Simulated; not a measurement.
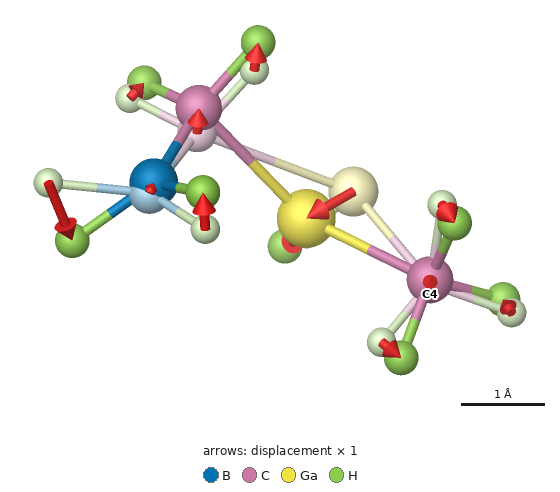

A relaxation of C2H8BGa (coarse preliminary run). The starting structure is drawn faded, the final one solid; red arrows show the displacements, at their true length. The two geometries are superimposed by the best rigid fit.

Style: ball-and-stick. Shown from a free direction.

The start comes from a force field.

The calculation used RKS PBE-D4/def2-SVP. (force threshold 0.03 eV/Å; at most 200 steps)

What did the optimiser do to the structure, and how much energy did it gain?

The atom that moves furthest after the best rigid fit is an H atom (0.88 Å). Largest moves by element: H 0.88 Å, Ga 0.71 Å, C 0.33 Å, B 0.14 Å. Some distances before and after: Ga–H 0.984 → 1.584 Å, C–Ga 2.233 → 2.040 Å, C–Ga 1.858 → 1.972 Å, C–H 1.173 → 1.108 Å. Among the angles between lasting bonds that change: C–Ga–H 87.4° → 115.6°, Ga–C–H 86.2° → 111.6°, B–C–Ga 120.4° → 98.0°. Over 12 accepted moves (14 points after the start) the energy falls by 9.550 eV. Largest force component: 23 eV/Å at the start, 0.029 eV/Å at the end. The line search rejected the trial steps at points 11, 13 of the run, counted from 0. The run took 21 s on 4 threads of Arm Neoverse V1, on a shared host.
